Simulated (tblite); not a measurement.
# Run report: Ge2H3ClO, geometry relaxation

System: Ge2H3ClO, multiplicity 3, SMILES [Cl][Ge][O][GeH3].
Method: GFN2-xTB geometry optimisation, gas phase (tblite 0.8.0).

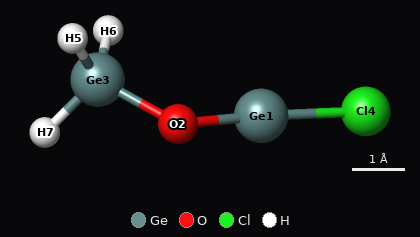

The structure as given in the input (ball-and-stick view, seen at a tilt; atoms are numbered from 1 in the order of the input). Sticks mark near contacts.

Input
```
{"job": {"kind": "relax", "xc": "GFN2-xTB", "basis": "xTB"}, "charge": 0, "multiplicity": 3}
Ge    -1.957568    -1.280400    -0.083380
O     -0.254572    -1.634406    -0.799528
Ge     1.113013    -0.411421    -0.962944
Cl    -4.052715    -1.137509     0.569971
H      1.565415    -0.304222    -2.375996
H      0.653016     0.975808    -0.524173
H      2.258257    -0.844263    -0.074082
```

The first line tells a small driver script what to run in tblite; the rest is the geometry in Å.

Run on 1 CPU thread, shared host.

Launched with:
```bash
OMP_NUM_THREADS=1 python <driver script> task.json out
```

Output
```
step      E/eV     max force
  0    -379.66017    1.515
  1    -379.72864    1.333
  2    -379.87307    1.105
  3    -379.88903    0.695
  4    -379.91140    0.242
  5    -379.91595    0.250
  6    -379.92028    0.163
  7    -379.92350    0.148
  8    -379.92599    0.132
  9    -379.92769    0.142
 10    -379.92955    0.160
 11    -379.93290    0.168
 12    -379.93897    0.176
 13    -379.95206    0.273
 14    -379.97738    0.434
 15    -379.98698    0.518
 16    -379.99634    0.423
 17    -380.00418    0.318
 18    -380.01009    0.249
 19    -380.01996    0.254
 20    -380.02894    0.315
 21    -380.03860    0.329
 22    -380.04986    0.345
 23    -380.06414    0.433
 24    -380.08189    0.456
 25    -380.10357    0.532
 26    -380.12472    0.521
 27    -380.14203    0.357
 28    -380.15253    0.367
 29    -380.16052    0.289
 30    -380.16708    0.273
 31    -380.18380    0.247
 32    -380.19887    0.301
 33    -380.21670    0.364
 34    -380.22360    0.293
 35    -380.22672    0.128
 36    -380.22831    0.128
 37    -380.23127    0.175
 38    -380.23464    0.254
 39    -380.23808    0.227
 40    -380.24047    0.106
 41    -380.24168    0.095
 42    -380.24256    0.108
 43    -380.24450    0.206
 44    -380.24875    0.323
 45    -380.25559    0.378
 46    -380.26051    0.238
 47    -380.26382    0.109
 48    -380.26428    0.093
 49    -380.26457    0.091
 50    -380.26517    0.098
 51    -380.26675    0.127
 52    -380.26868    0.135
 53    -380.27013    0.094
 54    -380.27079    0.079
 55    -380.27119    0.071
 56    -380.27170    0.060
 57    -380.27260    0.081
 58    -380.27367    0.083
 59    -380.27441    0.044
 60    -380.27470    0.026
 61    -380.27481    0.022
 62    -380.27487    0.018
 63    -380.27492    0.020
 64    -380.27498    0.020
 65    -380.27508    0.026
 66    -380.27522    0.034
 67    -380.27534    0.026
 68    -380.27541    0.020
 69    -380.27544    0.019
 70    -380.27549    0.020
 71    -380.27562    0.045
 72    -380.27592    0.084
 73    -380.27666    0.144
 74    -380.27793    0.214
 75    -380.27922    0.195
 76    -380.28072    0.044
 77    -380.28083    0.072
 78    -380.28117    0.024
 79    -380.28129    0.015
 80    -380.28141    0.015
 81    -380.28147    0.014
 82    -380.28152    0.009
 83    -380.28154    0.003
```

Trajectory as extended XYZ (Å, eV, eV/Å), 28 of the 29 frames kept, from step=0 to step=83
```
7
Properties=species:S:1:pos:R:3:forces:R:3 step=0 energy=-379.66017
Ge   -1.9576   -1.2804   -0.0834    0.7190  -0.3200  -0.1710
O    -0.2546   -1.6344   -0.7995    1.1480   0.9640  -0.2210
Ge    1.1130   -0.4114   -0.9629   -0.2140  -0.1620   0.3690
Cl   -4.0527   -1.1375    0.5700   -1.2950   0.1350   0.3740
H     1.5654   -0.3042   -2.3760   -0.0700  -0.1920  -0.2690
H     0.6530    0.9758   -0.5242   -0.0620  -0.3260  -0.0160
H     2.2583   -0.8443   -0.0741   -0.2250  -0.0990  -0.0660
7
Properties=species:S:1:pos:R:3:forces:R:3 step=3 energy=-379.88903
Ge   -1.9082   -1.3106   -0.0940   -0.1500  -0.1590   0.0630
O    -0.1568   -1.5547   -0.8198   -0.0070   0.0010  -0.0560
Ge    1.1127   -0.4127   -0.9480    0.5260   0.3660  -0.2700
Cl   -4.1615   -1.1261    0.6011   -0.2140   0.0110   0.0500
H     1.5530   -0.3251   -2.3897   -0.1330  -0.1410   0.0530
H     0.6458    0.9493   -0.5238   -0.0520   0.0420   0.0520
H     2.2398   -0.8565   -0.0760    0.0290  -0.1210   0.1080
7
Properties=species:S:1:pos:R:3:forces:R:3 step=6 energy=-379.92028
Ge   -1.9108   -1.3373   -0.0901   -0.0810  -0.0710   0.0340
O    -0.1329   -1.5279   -0.8309   -0.0750   0.1260   0.0060
Ge    1.1595   -0.3800   -0.9613   -0.0720  -0.0580   0.0690
Cl   -4.2120   -1.1230    0.6139    0.0490  -0.0400  -0.0360
H     1.5394   -0.3462   -2.4006    0.0260  -0.0490  -0.1530
H     0.6399    0.9511   -0.5176    0.0510   0.1290   0.0230
H     2.2418   -0.8733   -0.0636    0.1020  -0.0370   0.0570
7
Properties=species:S:1:pos:R:3:forces:R:3 step=9 energy=-379.92769
Ge   -1.9260   -1.3538   -0.0830   -0.0020  -0.0310   0.0340
O    -0.1413   -1.5061   -0.8327   -0.0650   0.0860  -0.0050
Ge    1.1655   -0.3764   -0.9577   -0.0040   0.0070  -0.0340
Cl   -4.2150   -1.1287    0.6108    0.0030  -0.0480  -0.0310
H     1.5385   -0.3587   -2.4209   -0.0300  -0.0340   0.1340
H     0.6474    0.9694   -0.5133    0.1340  -0.0090  -0.0360
H     2.2557   -0.8822   -0.0533   -0.0360   0.0310  -0.0630
7
Properties=species:S:1:pos:R:3:forces:R:3 step=12 energy=-379.93897
Ge   -1.9517   -1.3863   -0.0599    0.1300   0.0050   0.0830
O    -0.1810   -1.4491   -0.8363    0.0200  -0.0110  -0.0880
Ge    1.1656   -0.3734   -0.9555    0.0620   0.1190   0.1040
Cl   -4.2106   -1.1544    0.5935   -0.1710  -0.0370  -0.0070
H     1.5314   -0.3869   -2.4175   -0.0380  -0.0310   0.0750
H     0.7024    0.9996   -0.5178    0.1380  -0.0640  -0.0640
H     2.2687   -0.8858   -0.0567   -0.1410   0.0210  -0.1030
7
Properties=species:S:1:pos:R:3:forces:R:3 step=15 energy=-379.98698
Ge   -2.0414   -1.5870    0.0775    0.5110  -0.0790   0.0230
O    -0.3429   -1.1056   -0.8858    0.0980   0.0590   0.0430
Ge    1.2050   -0.3165   -0.9305   -0.4680   0.1180   0.1500
Cl   -4.2892   -1.2901    0.5183   -0.1010   0.0910  -0.0630
H     1.4735   -0.5613   -2.3916    0.0300   0.0630  -0.0340
H     1.0144    1.1393   -0.5510    0.0860  -0.1380  -0.1280
H     2.3055   -0.9152   -0.0871   -0.1560  -0.1140   0.0090
7
Properties=species:S:1:pos:R:3:forces:R:3 step=18 energy=-380.01009
Ge   -2.0054   -1.5895    0.0870    0.2180  -0.0750   0.0930
O    -0.3461   -1.0918   -0.8870   -0.1740  -0.0700   0.0670
Ge    1.1777   -0.3131   -0.9210   -0.0350   0.0430  -0.0090
Cl   -4.3005   -1.2956    0.5099    0.0750   0.0640  -0.0920
H     1.4711   -0.5618   -2.3698    0.0290   0.0470  -0.1620
H     1.0455    1.1298   -0.5663   -0.0320   0.1830  -0.0220
H     2.2826   -0.9144   -0.1029   -0.0800  -0.1900   0.1260
7
Properties=species:S:1:pos:R:3:forces:R:3 step=21 energy=-380.03860
Ge   -1.9435   -1.6249    0.1367   -0.1200  -0.0980   0.1840
O    -0.4072   -1.0568   -0.8733    0.1590   0.1150   0.0200
Ge    1.1415   -0.2933   -0.9152    0.2240  -0.1370  -0.1980
Cl   -4.2858   -1.3089    0.4655    0.2230   0.0480  -0.1070
H     1.4673   -0.5697   -2.3724   -0.0810   0.0840   0.0640
H     1.1128    1.1730   -0.5929   -0.1240   0.0330   0.0060
H     2.2397   -0.9557   -0.0985   -0.2810  -0.0460   0.0320
7
Properties=species:S:1:pos:R:3:forces:R:3 step=24 energy=-380.08189
Ge   -1.8712   -1.6669    0.2180   -0.1720  -0.0570   0.1880
O    -0.4249   -1.0564   -0.8453    0.3100   0.2350  -0.1400
Ge    1.1453   -0.2860   -0.9466   -0.1890   0.1170   0.1860
Cl   -4.2092   -1.2811    0.4005    0.2840   0.0290  -0.1080
H     1.4581   -0.5331   -2.4016   -0.0550   0.0090   0.0190
H     1.0974    1.2170   -0.6143   -0.0300  -0.4520  -0.0530
H     2.1294   -1.0299   -0.0609   -0.1480   0.1210  -0.0910
7
Properties=species:S:1:pos:R:3:forces:R:3 step=27 energy=-380.14203
Ge   -1.8053   -1.7385    0.3812    0.1110   0.0820  -0.0350
O    -0.4582   -0.9829   -0.8329   -0.2520   0.0570  -0.0110
Ge    1.1032   -0.2745   -0.9540   -0.2570   0.2470   0.0260
Cl   -4.0425   -1.2709    0.2716    0.1930   0.0320  -0.0850
H     1.4323   -0.4974   -2.3996   -0.0120  -0.1110  -0.1040
H     1.1430    1.2225   -0.6647   -0.0830  -0.3030   0.1000
H     1.9523   -1.0948   -0.0517    0.2990  -0.0030   0.1090
7
Properties=species:S:1:pos:R:3:forces:R:3 step=30 energy=-380.16708
Ge   -1.7822   -1.7430    0.4290    0.2010   0.0230   0.0060
O    -0.5134   -0.9613   -0.8314   -0.0810   0.1290   0.0030
Ge    1.0556   -0.2657   -0.9464    0.0550  -0.2250  -0.1450
Cl   -3.9642   -1.2762    0.2188    0.0260   0.0700  -0.0950
H     1.4262   -0.4980   -2.3947   -0.1090  -0.1030   0.0500
H     1.1700    1.2074   -0.6724   -0.1770   0.0080   0.1930
H     1.9328   -1.0997   -0.0531    0.0860   0.0970  -0.0120
7
Properties=species:S:1:pos:R:3:forces:R:3 step=33 energy=-380.21670
Ge   -1.6716   -1.7236    0.5210    0.0570  -0.0470   0.0720
O    -0.5885   -0.9430   -0.8280    0.1910   0.0370  -0.0740
Ge    1.0087   -0.3104   -0.9829    0.1020   0.0620   0.3440
Cl   -3.7742   -1.2176    0.0944   -0.0660   0.0560  -0.0660
H     1.3862   -0.4963   -2.4180   -0.0650  -0.1500  -0.0620
H     1.0584    1.1499   -0.6080   -0.0960  -0.0560   0.0450
H     1.9059   -1.0954   -0.0286   -0.1230   0.0990  -0.2600
7
Properties=species:S:1:pos:R:3:forces:R:3 step=36 energy=-380.22831
Ge   -1.6654   -1.7197    0.5136   -0.0280   0.0050   0.0050
O    -0.5659   -0.9383   -0.8362    0.0040  -0.1010   0.0240
Ge    1.0252   -0.3108   -0.9741   -0.0250   0.0760  -0.0100
Cl   -3.7868   -1.2041    0.0962    0.0460   0.0270  -0.0420
H     1.3751   -0.5146   -2.4212   -0.0340  -0.0690   0.0580
H     1.0244    1.1326   -0.5864   -0.0150   0.1210   0.0380
H     1.9181   -1.0816   -0.0421    0.0520  -0.0590  -0.0740
7
Properties=species:S:1:pos:R:3:forces:R:3 step=39 energy=-380.23808
Ge   -1.6459   -1.7097    0.5302   -0.0380  -0.0370   0.0820
O    -0.5622   -0.9804   -0.8306    0.1620   0.0070  -0.0350
Ge    1.0169   -0.2952   -0.9643   -0.1750  -0.0470  -0.1370
Cl   -3.7381   -1.1742    0.0600   -0.0260   0.0350  -0.0450
H     1.3559   -0.5347   -2.4131   -0.0520   0.0520   0.0980
H     0.9773    1.1465   -0.5589    0.0140   0.0280  -0.0050
H     1.9209   -1.0886   -0.0734    0.1140  -0.0370   0.0420
7
Properties=species:S:1:pos:R:3:forces:R:3 step=45 energy=-380.25559
Ge   -1.6570   -1.6789    0.5873    0.0020   0.0170  -0.0610
O    -0.4767   -1.1634   -0.8330   -0.2420  -0.1230   0.1370
Ge    0.9920   -0.3125   -0.9542    0.2600  -0.0300   0.2730
Cl   -3.7042   -1.0618   -0.0163    0.0380   0.0030  -0.0210
H     1.2990   -0.4853   -2.4006    0.0310   0.0170  -0.2130
H     0.8416    1.1147   -0.5122    0.0150  -0.0180  -0.0050
H     2.0301   -1.0493   -0.1211   -0.1040   0.1340  -0.1090
7
Properties=species:S:1:pos:R:3:forces:R:3 step=48 energy=-380.26428
Ge   -1.6477   -1.6537    0.6070   -0.0050  -0.0220  -0.0300
O    -0.4606   -1.2501   -0.8224    0.0160   0.0120   0.0910
Ge    0.9887   -0.3344   -0.9429   -0.0180   0.0130  -0.0340
Cl   -3.6623   -1.0098   -0.0529    0.0020   0.0090  -0.0200
H     1.2824   -0.4482   -2.4118   -0.0140  -0.0080  -0.0060
H     0.7683    1.0808   -0.4920    0.0170  -0.0190   0.0090
H     2.0561   -1.0208   -0.1350    0.0020   0.0140  -0.0100
7
Properties=species:S:1:pos:R:3:forces:R:3 step=51 energy=-380.26675
Ge   -1.6533   -1.6680    0.6132   -0.0180  -0.0240   0.0060
O    -0.4659   -1.2457   -0.7943    0.1090   0.0580   0.0300
Ge    0.9844   -0.3263   -0.9438   -0.0330  -0.0670  -0.0060
Cl   -3.6480   -1.0041   -0.0781   -0.0200   0.0100  -0.0170
H     1.2673   -0.4645   -2.4134   -0.0400   0.0270   0.0030
H     0.7760    1.0872   -0.4813    0.0120  -0.0230  -0.0200
H     2.0643   -1.0150   -0.1523   -0.0100   0.0190   0.0030
7
Properties=species:S:1:pos:R:3:forces:R:3 step=54 energy=-380.27079
Ge   -1.6905   -1.6996    0.6244    0.0150   0.0170  -0.0360
O    -0.4403   -1.2632   -0.7330    0.0210   0.0240   0.0010
Ge    0.9867   -0.3284   -0.9420    0.0090  -0.0250   0.0410
Cl   -3.6552   -0.9792   -0.1226    0.0170  -0.0090  -0.0060
H     1.2293   -0.4653   -2.4213   -0.0710   0.0190   0.0310
H     0.7873    1.0834   -0.4707   -0.0090   0.0050  -0.0440
H     2.1076   -0.9842   -0.1848    0.0180  -0.0300   0.0140
7
Properties=species:S:1:pos:R:3:forces:R:3 step=57 energy=-380.27260
Ge   -1.6954   -1.6979    0.6286    0.0010   0.0160  -0.0340
O    -0.4163   -1.2932   -0.7140   -0.0730  -0.0300   0.0220
Ge    0.9870   -0.3372   -0.9305    0.0540   0.0600  -0.0010
Cl   -3.6439   -0.9557   -0.1489    0.0320  -0.0170  -0.0010
H     1.1956   -0.4525   -2.4156   -0.0460  -0.0040   0.0010
H     0.7649    1.0742   -0.4697    0.0020   0.0080  -0.0130
H     2.1329   -0.9741   -0.1999    0.0310  -0.0330   0.0270
7
Properties=species:S:1:pos:R:3:forces:R:3 step=60 energy=-380.27470
Ge   -1.7094   -1.7193    0.6287    0.0040   0.0100   0.0160
O    -0.4122   -1.2813   -0.6686   -0.0070  -0.0150  -0.0110
Ge    0.9929   -0.3314   -0.9183    0.0120   0.0010  -0.0070
Cl   -3.6242   -0.9515   -0.1896   -0.0100  -0.0090  -0.0100
H     1.1408   -0.4633   -2.4082   -0.0160   0.0020  -0.0200
H     0.7820    1.0871   -0.4762    0.0170   0.0110   0.0150
H     2.1550   -0.9766   -0.2178    0.0000   0.0000   0.0170
7
Properties=species:S:1:pos:R:3:forces:R:3 step=63 energy=-380.27492
Ge   -1.7089   -1.7220    0.6282    0.0010   0.0200   0.0010
O    -0.4208   -1.2672   -0.6746    0.0140  -0.0030  -0.0020
Ge    0.9949   -0.3296   -0.9205   -0.0010  -0.0020  -0.0020
Cl   -3.6325   -0.9636   -0.1818   -0.0020  -0.0120  -0.0050
H     1.1461   -0.4644   -2.4107   -0.0110  -0.0020  -0.0040
H     0.7989    1.0935   -0.4822    0.0110  -0.0040   0.0130
H     2.1472   -0.9831   -0.2085   -0.0100   0.0030  -0.0010
7
Properties=species:S:1:pos:R:3:forces:R:3 step=66 energy=-380.27522
Ge   -1.7088   -1.7151    0.6296   -0.0070   0.0180  -0.0010
O    -0.4164   -1.2711   -0.6737   -0.0120  -0.0050   0.0160
Ge    0.9960   -0.3310   -0.9191    0.0090   0.0210  -0.0260
Cl   -3.6352   -0.9680   -0.1877    0.0060  -0.0140  -0.0030
H     1.1332   -0.4629   -2.4119    0.0040   0.0000   0.0130
H     0.8067    1.0933   -0.4789   -0.0020  -0.0100   0.0100
H     2.1494   -0.9817   -0.2083    0.0010  -0.0100  -0.0080
7
Properties=species:S:1:pos:R:3:forces:R:3 step=69 energy=-380.27544
Ge   -1.7088   -1.7091    0.6344   -0.0020   0.0100   0.0110
O    -0.4130   -1.2772   -0.6650   -0.0010   0.0090   0.0070
Ge    0.9945   -0.3301   -0.9199    0.0040  -0.0040   0.0040
Cl   -3.6262   -0.9675   -0.2025   -0.0080  -0.0100  -0.0060
H     1.1187   -0.4649   -2.4121    0.0090   0.0090  -0.0010
H     0.8070    1.0909   -0.4698   -0.0090  -0.0010  -0.0020
H     2.1526   -0.9787   -0.2151    0.0060  -0.0140  -0.0120
7
Properties=species:S:1:pos:R:3:forces:R:3 step=72 energy=-380.27592
Ge   -1.7109   -1.6948    0.6470    0.0120   0.0090   0.0130
O    -0.4156   -1.2699   -0.6521    0.0290   0.0210  -0.0120
Ge    0.9957   -0.3286   -0.9225   -0.0180  -0.0480   0.0660
Cl   -3.6222   -0.9821   -0.2214   -0.0240  -0.0060  -0.0090
H     1.1095   -0.4626   -2.4126    0.0040   0.0090  -0.0360
H     0.8135    1.0880   -0.4621   -0.0030   0.0210  -0.0060
H     2.1548   -0.9865   -0.2265    0.0000  -0.0060  -0.0160
7
Properties=species:S:1:pos:R:3:forces:R:3 step=75 energy=-380.27922
Ge   -1.7375   -1.5696    0.7169   -0.0290   0.0190  -0.0270
O    -0.4323   -1.1870   -0.5845    0.0840   0.0380  -0.0300
Ge    1.0169   -0.3248   -0.9222   -0.0750  -0.1170   0.1360
Cl   -3.6628   -1.1453   -0.3192    0.0340  -0.0140   0.0220
H     1.0428   -0.4372   -2.4151    0.0020   0.0050  -0.0760
H     0.9280    1.0892   -0.4323    0.0110   0.0540  -0.0020
H     2.1697   -1.0617   -0.2938   -0.0270   0.0150  -0.0230
7
Properties=species:S:1:pos:R:3:forces:R:3 step=78 energy=-380.28117
Ge   -1.7500   -1.5169    0.7319   -0.0220   0.0040  -0.0050
O    -0.4440   -1.1426   -0.5769   -0.0010  -0.0010   0.0060
Ge    1.0210   -0.3274   -0.9149   -0.0050   0.0080  -0.0130
Cl   -3.6792   -1.2237   -0.3342    0.0220  -0.0040   0.0080
H     1.0295   -0.4255   -2.4157    0.0060  -0.0010  -0.0010
H     0.9883    1.0967   -0.4343   -0.0020   0.0010   0.0050
H     2.1591   -1.0971   -0.3060    0.0000  -0.0070  -0.0010
7
Properties=species:S:1:pos:R:3:forces:R:3 step=81 energy=-380.28147
Ge   -1.7582   -1.4810    0.7494   -0.0060   0.0020  -0.0040
O    -0.4531   -1.1170   -0.5636    0.0020   0.0020  -0.0020
Ge    1.0211   -0.3265   -0.9153    0.0060   0.0070  -0.0060
Cl   -3.6723   -1.2691   -0.3558    0.0050  -0.0020   0.0040
H     1.0213   -0.4192   -2.4172   -0.0050   0.0020   0.0080
H     1.0150    1.0966   -0.4270    0.0010  -0.0130  -0.0030
H     2.1511   -1.1202   -0.3206   -0.0020   0.0030   0.0030
7
Properties=species:S:1:pos:R:3:forces:R:3 step=83 energy=-380.28154
Ge   -1.7635   -1.4567    0.7554   -0.0010  -0.0010   0.0000
O    -0.4582   -1.0989   -0.5593    0.0020   0.0020  -0.0010
Ge    1.0241   -0.3264   -0.9156   -0.0010   0.0000  -0.0010
Cl   -3.6736   -1.3006   -0.3638    0.0010   0.0000   0.0000
H     1.0143   -0.4151   -2.4171   -0.0010   0.0010   0.0010
H     1.0351    1.0948   -0.4242    0.0010  -0.0020  -0.0010
H     2.1467   -1.1335   -0.3255    0.0000   0.0010   0.0020
```

Results in brief

```csv
quantity,value
outcome,converged
total energy,−380.2815 eV
wall time,1.4 s
peak memory,0.18 GiB
```

Hardware: one thread of Arm Neoverse V1. The machine was shared with other jobs.
